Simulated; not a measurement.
# What In2O (built on the sites of a database entry of Al2O) distorts into, part 2 of 3

Which phase does In2O (built on the sites of a database entry of Al2O) fall into along its unstable mode, and how much energy does it gain?

DFT PBE+D4, scalar-relativistic, plane waves, PAW.

So far, highest frequency on the path or at a solved wavevector (cm⁻¹): step 2 (the dispersion) 125. Also lowest frequency on the path (cm⁻¹): step 2 -292.

The structure was built from a prototype and need not be the compound's stable phase.

## Step 5: Energy along the mode, all amplitudes (two of the runs are shown above)

An imaginary frequency means negative curvature, so the energy should fall and then rise again as anharmonic terms take over.

This step gave:

- depth at the lowest point sampled: 183.4 meV/atom
- largest atomic shift at that point: 0.6 Å

Energy from the parent against largest atomic shift:

```csv
largest atomic shift (Å),energy from the parent (meV/atom)
0.000,0
0.040,-1.17
0.080,-4.65
0.140,-14.3
0.220,-34.8
0.320,-69.8
0.450,-122
0.600,-183
```

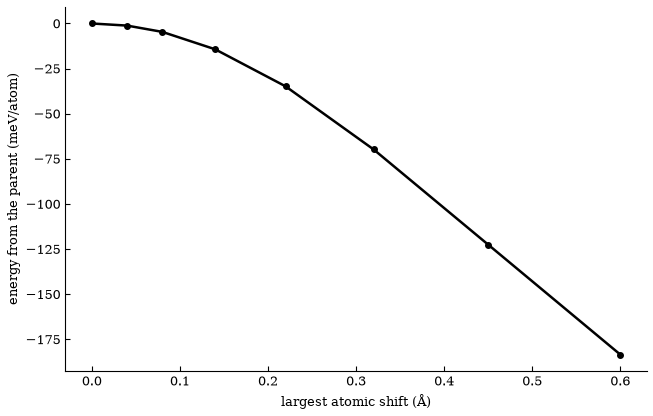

Energy from the parent against largest atomic shift.

Displacement at unit largest shift by atom:

```csv
atom,x (Å),y (Å),z (Å),size
In1,0.00,0.02,0.00,0.02
In2,0.00,-0.02,0.00,0.02
In3,0.00,0.02,0.00,0.02
In4,0.00,-0.02,0.00,0.02
O5,0.00,0.00,-1.00,1.00
O6,0.00,0.00,1.00,1.00
```

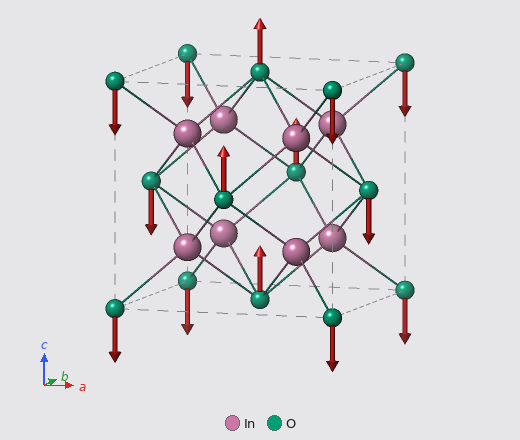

Displacement at unit largest shift as arrows, the longest 1 Å. Some periodic images of atoms are drawn too.

The lowest of the steps tried is the last one, at 0.6 Å, 183 meV/atom below the parent; the bottom of the well need not coincide with a step.

## Step 6: Relaxation from the frozen mode

Starting from the lowest point found, all atoms and the cell are let go, so that strain and other modes of the same symmetry can join in.

File input.yaml:

```yaml
crystal:
  lattice:
    - [0.0, -3.1691648939, -3.1691648939]
    - [0.0, 3.1691648939, -3.1691648939]
    - [6.3383297878, 0.0, 0.0]
  atoms:
    - { symbol: In, position: [-0.0015312205, 0.5015312205, 0.75] }
    - { symbol: In, position: [0.5015312205, -0.0015312205, 0.25] }
    - { symbol: In, position: [-0.0015312205, 0.5015312205, 0.25] }
    - { symbol: In, position: [0.5015312205, -0.0015312205, 0.75] }
    - { symbol: O, position: [0.0946621618, 0.0946621618, 0.0] }
    - { symbol: O, position: [0.4053378382, 0.4053378382, 0.5] }
kpoints:
  mp_grid: { grid: [8, 8, 6] }
hamiltonian:
  xc: pbe
  dispersion: d4
scf:
  occupations: { method: methfessel_paxton, width: 0.2 }
output:
  forces: true
  stress: true
  eigenvalues: true
relax:
  adjacent_minimum: "off"
  f_tol: 0.002
  max_steps: 120
  cell: { stress_tol: 0.03 }
```

Command:

```bash
$ dft run input.yaml --threads 8 --pin off --max-ram 14336MiB --backend cpu --events-out ev --progress --plain --runs-dir out
```

Numbers of over 12 decimals in the logs are rounded to 6 here.

The program printed:

```text
[...]
Crystal: 6 atoms, lattice volume = 127.319 Å³
Basis set: ecut = 420 eV, 2477 PW (Γ), exchange–correlation on 60×60×90 points (8 copies of the dense FFT grid, shifted against one another)
Bands: 39, of which v1, the nominal top of the filled ones, is band 32 counted from 1 (31 counted from 0)
Symmetry: 8 space group operations
[...]
k-points: 84 of 384
[...]
SCF iter   1: F=—  HF=-23524.987396 eV  |F-HF|=—  |Δ(HF+E_count)|=         —  Δρ=4.54e-3  dr2=2.40e-2  ethr=1.77e-3  ⟨swp⟩=6.1  Hψ=12616  notcnv=0
[...]
SCF iter   6: F=-23524.982908 eV  HF=-23524.982908 eV  |F-HF|=3.38e-8  |Δ(HF+E_count)|=   1.34e-6  S|Δr|=    0.00e0  Δρ=6.58e-6  dr2=4.32e-8  ethr=1.56e-10  ⟨swp⟩=7.7  Hψ=16923  notcnv=0
SCF 1 converged in 6 iterations: F = -23524.982908 eV  dr2 = 4.32e-8
[...]
relax step   1: F+E_penalty+E_count = -23524.98290777 eV  Δ(F+E_penalty+E_count) = +0.000e0 eV  max|allowed force component| = 1.157e0 eV/Å  Δτ_max = 0.0000 Å  P = -0.991 GPa  Ω = 127.319 Å³  (6 SCF iters, dr2 threshold 1.00e-7 eV, accepted)
Crystal: 6 atoms, lattice volume = 127.413 Å³
Basis set: ecut = 420 eV, 2489 PW (Γ), exchange–correlation on 60×60×90 points (8 copies of the dense FFT grid, shifted against one another)
[...]
SCF iter   7: F=-23525.395925 eV  HF=-23525.395925 eV  |F-HF|=7.10e-8  |Δ(HF+E_count)|=   1.02e-6  S|Δr|=    0.00e0  Δρ=8.66e-6  dr2=1.33e-7  ethr=9.37e-10  ⟨swp⟩=6.3  Hψ=12797  notcnv=0
SCF 2 converged in 7 iterations: F = -23525.395925 eV  dr2 = 1.33e-7
[...]
relax step   2: F+E_penalty+E_count = -23525.39592541 eV  Δ(F+E_penalty+E_count) = -4.130e-1 eV  max|allowed force component| = 9.283e-1 eV/Å  Δτ_max = 0.1949 Å  P = -1.463 GPa  Ω = 127.413 Å³  energy of the carried Pulay correction = -1.276e-4 eV  (7 SCF iters, dr2 threshold 6.00e-7 eV, accepted)
Crystal: 6 atoms, lattice volume = 125.136 Å³
Basis set: ecut = 420 eV, 2461 PW (Γ), exchange–correlation on 60×60×90 points (8 copies of the dense FFT grid, shifted against one another)
[...]
SCF iter   7: F=-23525.776360 eV  HF=-23525.776360 eV  |F-HF|=2.93e-8  |Δ(HF+E_count)|=   3.05e-7  S|Δr|=    0.00e0  Δρ=6.31e-6  dr2=7.16e-8  ethr=9.37e-10  ⟨swp⟩=4.9  Hψ=11601  notcnv=0
SCF 3 converged in 7 iterations: F = -23525.776360 eV  dr2 = 7.16e-8
relax step   3: F+E_penalty+E_count = -23525.77636014 eV  Δ(F+E_penalty+E_count) = -3.804e-1 eV  max|allowed force component| = 6.495e-1 eV/Å  Δτ_max = 0.1951 Å  P = +1.157 GPa  Ω = 125.136 Å³  energy of the carried Pulay correction = +3.014e-3 eV  (7 SCF iters, dr2 threshold 6.00e-7 eV, accepted)
[... from here on, the SCF cycles and remarks between the steps are left out ...]
relax step   4: F+E_penalty+E_count = -23526.06098787 eV  Δ(F+E_penalty+E_count) = -2.846e-1 eV  max|allowed force component| = 4.362e-1 eV/Å  Δτ_max = 0.1926 Å  P = +0.397 GPa  Ω = 127.561 Å³  energy of the carried Pulay correction = -3.308e-4 eV  (7 SCF iters, dr2 threshold 6.00e-7 eV, accepted)
relax step   5: F+E_penalty+E_count = -23526.25475838 eV  Δ(F+E_penalty+E_count) = -1.938e-1 eV  max|allowed force component| = 2.763e-1 eV/Å  Δτ_max = 0.1941 Å  P = +0.279 GPa  Ω = 129.600 Å³  energy of the carried Pulay correction = -3.094e-3 eV  (7 SCF iters, dr2 threshold 6.00e-7 eV, accepted)
relax step   6: F+E_penalty+E_count = -23526.34054791 eV  Δ(F+E_penalty+E_count) = -8.579e-2 eV  max|allowed force component| = 5.418e-2 eV/Å  Δτ_max = 0.1950 Å  P = -0.112 GPa  Ω = 131.926 Å³  energy of the carried Pulay correction = -6.194e-3 eV  (7 SCF iters, dr2 threshold 6.00e-7 eV, accepted)
relax step   7: F+E_penalty+E_count = -23526.34946947 eV  Δ(F+E_penalty+E_count) = -8.922e-3 eV  max|allowed force component| = 5.863e-2 eV/Å  Δτ_max = 0.0357 Å  P = -0.444 GPa  Ω = 134.333 Å³  energy of the carried Pulay correction = -9.344e-3 eV  (6 SCF iters, dr2 threshold 6.00e-7 eV, accepted)
relax step   8: F+E_penalty+E_count = -23526.35205531 eV  Δ(F+E_penalty+E_count) = -2.586e-3 eV  max|allowed force component| = 8.474e-4 eV/Å  Δτ_max = 0.0121 Å  P = -0.056 GPa  Ω = 134.015 Å³  energy of the carried Pulay correction = -8.931e-3 eV  (5 SCF iters, dr2 threshold 6.00e-7 eV, accepted)
relax step   9: F+E_penalty+E_count = -23526.35243040 eV  Δ(F+E_penalty+E_count) = -3.751e-4 eV  max|allowed force component| = 1.146e-2 eV/Å  Δτ_max = 0.0013 Å  P = +0.012 GPa  Ω = 133.714 Å³  energy of the carried Pulay correction = -8.540e-3 eV  (5 SCF iters, dr2 threshold 1.35e-8 eV, rejected (line search))
relax step  10: F+E_penalty+E_count = -23526.35229293 eV  Δ(F+E_penalty+E_count) = -2.376e-4 eV  max|allowed force component| = 9.965e-5 eV/Å  Δτ_max = 0.0003 Å  P = -0.003 GPa  Ω = 133.857 Å³  energy of the carried Pulay correction = -8.725e-3 eV  (7 SCF iters, accepted)
relax step  11: F+E_penalty+E_count = -23526.40313507 eV  Δ(F+E_penalty+E_count) = -5.084e-2 eV  max|allowed force component| = 2.582e-3 eV/Å  Δτ_max = 0.0000 Å  P = +0.451 GPa  Ω = 133.857 Å³  stress off target by 1.14e0 GPa  SCF on the basis re-selected at this cell (its energy is not comparable with the rows above)  (7 SCF iters)
relax step  12: F+E_penalty+E_count = -23526.41998227 eV  Δ(F+E_penalty+E_count) = -1.685e-2 eV  max|allowed force component| = 4.049e-3 eV/Å  Δτ_max = 0.0309 Å  P = +0.382 GPa  Ω = 135.711 Å³  energy of the carried Pulay correction = -2.755e-3 eV  (6 SCF iters, dr2 threshold 6.00e-7 eV, accepted)
relax step  13: F+E_penalty+E_count = -23526.43786449 eV  Δ(F+E_penalty+E_count) = -1.788e-2 eV  max|allowed force component| = 3.361e-2 eV/Å  Δτ_max = 0.0443 Å  P = +0.297 GPa  Ω = 138.642 Å³  energy of the carried Pulay correction = -7.697e-3 eV  (6 SCF iters, dr2 threshold 6.00e-7 eV, accepted)
relax step  14: F+E_penalty+E_count = -23526.44840134 eV  Δ(F+E_penalty+E_count) = -1.054e-2 eV  max|allowed force component| = 3.833e-2 eV/Å  Δτ_max = 0.0456 Å  P = +0.019 GPa  Ω = 141.602 Å³  energy of the carried Pulay correction = -1.341e-2 eV  (6 SCF iters, dr2 threshold 6.00e-7 eV, accepted)
relax step  15: F+E_penalty+E_count = -23526.44718857 eV  Δ(F+E_penalty+E_count) = +1.213e-3 eV  max|allowed force component| = 2.388e-3 eV/Å  Δτ_max = 0.0219 Å  P = -0.088 GPa  Ω = 142.899 Å³  energy of the carried Pulay correction = -1.619e-2 eV  (6 SCF iters, dr2 threshold 9.18e-8 eV, accepted)
relax step  16: F+E_penalty+E_count = -23526.44835211 eV  Δ(F+E_penalty+E_count) = -1.164e-3 eV  max|allowed force component| = 1.236e-3 eV/Å  Δτ_max = 0.0047 Å  P = +0.007 GPa  Ω = 142.416 Å³  energy of the carried Pulay correction = -1.513e-2 eV  (5 SCF iters, dr2 threshold 3.12e-8 eV, accepted)
relax step  17: F+E_penalty+E_count = -23526.44822652 eV  Δ(F+E_penalty+E_count) = +1.256e-4 eV  max|allowed force component| = 2.028e-3 eV/Å  Δτ_max = 0.0022 Å  P = +0.015 GPa  Ω = 142.483 Å³  energy of the carried Pulay correction = -1.527e-2 eV  (7 SCF iters, accepted)
relax step  18: F+E_penalty+E_count = -23526.44817185 eV  Δ(F+E_penalty+E_count) = +5.467e-5 eV  max|allowed force component| = 2.352e-4 eV/Å  Δτ_max = 0.0003 Å  P = +0.001 GPa  Ω = 142.508 Å³  energy of the carried Pulay correction = -1.532e-2 eV  (6 SCF iters, dr2 threshold 2.57e-10 eV, accepted)
relax step  19: F+E_penalty+E_count = -23526.48846228 eV  Δ(F+E_penalty+E_count) = -4.029e-2 eV  max|allowed force component| = 2.355e-3 eV/Å  Δτ_max = 0.0000 Å  P = +0.198 GPa  Ω = 142.508 Å³  stress off target by 6.94e-1 GPa  SCF on the basis re-selected at this cell (its energy is not comparable with the rows above)  (7 SCF iters)
relax step  20: F+E_penalty+E_count = -23526.50259695 eV  Δ(F+E_penalty+E_count) = -1.413e-2 eV  max|allowed force component| = 2.784e-2 eV/Å  Δτ_max = 0.0456 Å  P = +0.222 GPa  Ω = 144.630 Å³  energy of the carried Pulay correction = -2.830e-3 eV  (6 SCF iters, dr2 threshold 6.00e-7 eV, accepted)
relax step  21: F+E_penalty+E_count = -23526.50223966 eV  Δ(F+E_penalty+E_count) = +3.573e-4 eV  max|allowed force component| = 1.266e-3 eV/Å  Δτ_max = 0.0109 Å  P = +0.017 GPa  Ω = 145.880 Å³  energy of the carried Pulay correction = -4.756e-3 eV  (5 SCF iters, dr2 threshold 5.46e-7 eV, accepted)
relax step  22: F+E_penalty+E_count = -23526.50249034 eV  Δ(F+E_penalty+E_count) = -2.507e-4 eV  max|allowed force component| = 1.465e-3 eV/Å  Δτ_max = 0.0026 Å  P = -0.006 GPa  Ω = 145.786 Å³  energy of the carried Pulay correction = -4.618e-3 eV  (5 SCF iters, dr2 threshold 2.58e-8 eV, accepted)
relax step  23: F+E_penalty+E_count = -23526.51068115 eV  Δ(F+E_penalty+E_count) = -8.191e-3 eV  max|allowed force component| = 2.985e-3 eV/Å  Δτ_max = 0.0000 Å  P = +0.017 GPa  Ω = 145.786 Å³  stress off target by 1.39e-1 GPa  SCF on the basis re-selected at this cell (its energy is not comparable with the rows above)  (7 SCF iters)
relax step  24: F+E_penalty+E_count = -23526.51068468 eV  Δ(F+E_penalty+E_count) = -3.532e-6 eV  max|allowed force component| = 1.874e-2 eV/Å  Δτ_max = 0.0122 Å  P = +0.018 GPa  Ω = 146.409 Å³  energy of the carried Pulay correction = -7.721e-4 eV  (6 SCF iters, dr2 threshold 4.85e-8 eV, accepted)
relax step  25: F+E_penalty+E_count = -23526.51087392 eV  Δ(F+E_penalty+E_count) = -1.892e-4 eV  max|allowed force component| = 4.126e-3 eV/Å  Δτ_max = 0.0017 Å  P = -0.003 GPa  Ω = 146.333 Å³  energy of the carried Pulay correction = -6.697e-4 eV  (5 SCF iters, dr2 threshold 2.50e-8 eV, accepted)
relax step  26: F+E_penalty+E_count = -23526.51085570 eV  Δ(F+E_penalty+E_count) = +1.823e-5 eV  max|allowed force component| = 3.851e-5 eV/Å  Δτ_max = 0.0002 Å  P = +0.001 GPa  Ω = 146.348 Å³  energy of the carried Pulay correction = -6.916e-4 eV  (4 SCF iters, dr2 threshold 1.06e-9 eV, accepted)
[...]
SCF iter   6: F=-23526.511722 eV  HF=-23526.511722 eV  |F-HF|=3.64e-12  |Δ(HF+E_count)|=  6.55e-11  S|Δr|=    0.00e0  Δρ=6.35e-8  dr2=3.96e-12  ethr=1.00e-12  ⟨swp⟩=5.4  Hψ=16553  notcnv=0
SCF 27 converged in 6 iterations: F = -23526.511722 eV  dr2 = 3.96e-12
relax step  27: F+E_penalty+E_count = -23526.51172185 eV  Δ(F+E_penalty+E_count) = -8.662e-4 eV  max|allowed force component| = 3.613e-4 eV/Å  Δτ_max = 0.0000 Å  P = +0.001 GPa  Ω = 146.348 Å³  stress off target by 2.07e-2 GPa  SCF on the basis re-selected at this cell (its energy is not comparable with the rows above)  (6 SCF iters)
[...]
SCF converged after 6 iterations
[...]
Free energy (F): -23526.511722 eV
[...]
Internal energy: -23526.514098 eV  (E = F + TS)
E sigma→0 (E₀):  -23526.512316 eV
Entropy (-TS):   0.002376 eV (0.396 meV/atom)
Fermi energy:    7.223012 eV
[...]
--- Forces (eV/Å), atoms counted from 1 ---
  atom   1  In     0.00000000    -0.00036133     0.00000000
  atom   2  In     0.00000000     0.00036133     0.00000000
  atom   3  In     0.00000000    -0.00036133     0.00000000
  atom   4  In     0.00000000     0.00036133     0.00000000
  atom   5  O      0.00000000     0.00000000     0.00003444
  atom   6  O      0.00000000     0.00000000    -0.00003444
  max |Σ_I F_I| component: 1.04e-17 eV/Å
--- Stress (GPa, compression-positive) ---
       -0.005407       0.000000       0.000000
        0.000000       0.020663       0.000000
        0.000000       0.000000      -0.012492
  P = ⅓ Tr σ = 0.0009 GPa (0.009 kbar)
--- Band table (eV; the first three rows and the last of 84) ---
  k-point 0: bands = [... 28 lower, 4.4614, 5.2324, 5.9557, 6.1103, 7.3753, 8.4100, 8.6136, 11.3071, ... 3 higher]
  k-point 1: bands = [... 28 lower, 4.4231, 4.5014, 6.0704, 7.1143, 7.4738, 8.1432, 8.6459, 11.3915, ... 3 higher]
  k-point 2: bands = [... 28 lower, 4.0563, 4.3207, 6.4038, 7.5513, 7.7540, 8.5285, 8.6802, 11.2756, ... 3 higher]
  k-point 83: bands = [... 28 lower, 4.9341, 4.9341, 6.8233, 6.8233, 7.4145, 7.4145, 8.9478, 8.9478, ... 3 higher]
--- Relaxed structure (23 steps of the walk, 22 accepted, 4 SCFs on fresh bases) ---
  F+E_penalty+E_count = -23526.51172185 eV   max|allowed force component| = 3.613e-4 eV/Å   (the final SCF, on the basis selected at the relaxed cell)
  cell:  # Å, volume = 146.3475 Å³
    - [0.0, -4.217280, -2.758694]
    - [0.0, 4.217280, -2.758694]
    - [6.289546, 0.0, 0.0]
  atoms:
    - { symbol: In, position: [0.057291, 0.442709, 0.750000] }
    - { symbol: In, position: [0.442709, 0.057291, 0.250000] }
    - { symbol: In, position: [0.057291, 0.442709, 0.250000] }
    - { symbol: In, position: [0.442709, 0.057291, 0.750000] }
    - { symbol: O, position: [0.250005, 0.250005, 0] }
    - { symbol: O, position: [0.249995, 0.249995, 0.500000] }
```

Wall time 67 s (8 threads of Intel Xeon Platinum 8488C (Sapphire Rapids), shared host); peak memory 0.92 GiB; 8.4 min of CPU time.

Step by step (22 of 27):

```csv
step,energy less that of the first step (eV),largest force component (eV/Å),pressure (GPa),volume (Å³)
1,0.0000,1.1571,-0.99,127.32
2,-0.4130,0.9283,-1.46,127.41
3,-0.7935,0.6495,1.16,125.14
5,-1.2718,0.2763,0.28,129.60
6,-1.3576,0.0542,-0.11,131.93
7,-1.3666,0.0586,-0.44,134.33
8,-1.3691,0.0008,-0.06,134.02
10,-1.3694,0.0001,0.00,133.86
11*,-1.4202,0.0026,0.45,133.86
12,-1.4371,0.0040,0.38,135.71
13,-1.4550,0.0336,0.30,138.64
15,-1.4643,0.0024,-0.09,142.90
16,-1.4654,0.0012,0.01,142.42
17,-1.4653,0.0020,0.01,142.48
18,-1.4653,0.0002,0.00,142.51
20,-1.5197,0.0278,0.22,144.63
21,-1.5193,0.0013,0.02,145.88
22,-1.5196,0.0015,-0.01,145.79
23*,-1.5278,0.0030,0.02,145.79
25,-1.5280,0.0041,0.00,146.33
26,-1.5279,0.0000,0.00,146.35
27*,-1.5288,0.0004,0.00,146.35
```

Relaxation steps marked * repeat the geometry before them on a plane-wave basis chosen anew for their cell, so energy and pressure can jump there. Other such steps can lie between the rows shown. Relaxation step 9 was tried and not accepted.

The run keeps the 8 symmetry operations that it works with, so distortions that break them were not tested.

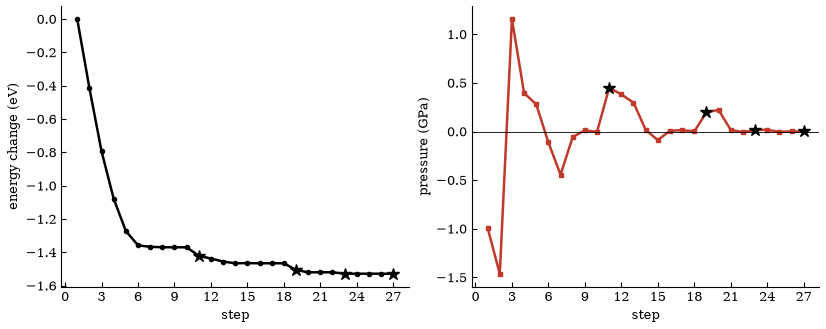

Energy and pressure along the relaxation. Stars mark steps on a basis chosen anew.

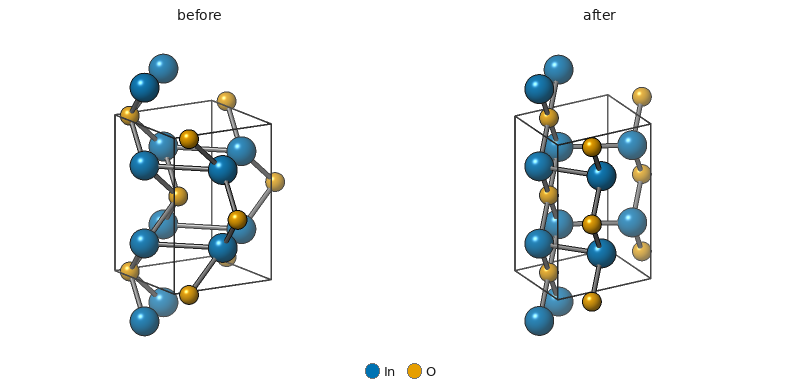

Before and after, at one scale.

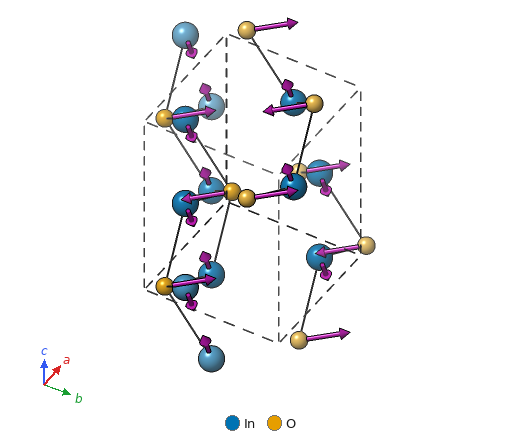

Displacements in the relaxation, exaggerated, measured against the changing cell; the longest in the cell stands for 0.86 Å. Some periodic images of atoms are drawn too.

```csv
cell as run,before,after,change
a (Å),4.482,5.039,+12.4 %
b (Å),4.482,5.039,+12.4 %
c (Å),6.338,6.290,-0.8 %
γ (°),90.00,113.62,+26.2 %
volume (Å³/atom),21.22,24.39,+14.9 %
```

The atoms that moved most (Å, as changes of fractional coordinates times the final cell):

```csv
atom,dx,dy,dz,length
O5,0.000,0.000,-0.857,0.857
O6,0.000,0.000,0.857,0.857
In4,0.000,0.496,0.000,0.496
In1,0.000,-0.496,0.000,0.496
In2,0.000,0.496,0.000,0.496
In3,0.000,-0.496,0.000,0.496
```

Final coordinates:

```xyz
6
Lattice="0.0000 -4.2173 -2.7587 0.0000 4.2173 -2.7587 6.2895 0.0000 0.0000" Properties=species:S:1:pos:R:3 pbc="T T T"
In    4.7172    1.6254   -1.3793
In    1.5724   -1.6254   -1.3793
In    1.5724    1.6254   -1.3793
In    4.7172   -1.6254   -1.3793
O     0.0000    0.0000   -1.3794
O     3.1448    0.0000   -1.3793
```

This step gave:

```yaml
pressure: 9.21e-4 GPa
volume_per_atom: 24.39 Å³
```

The distorted start has space group Cmcm; the relaxation ends in Cmmm.

(Part 2 of 3 ends here.)

[Logs are printed without paths, hosts, clocks, repeated set-up lines and the standing remarks that a program may print on its own settings, such as how far it seeks lower states.]

[Hosts, paths, dates, database ids (printed as entryN), source tags and the programs' standing remarks are cut or masked in the printed files.]
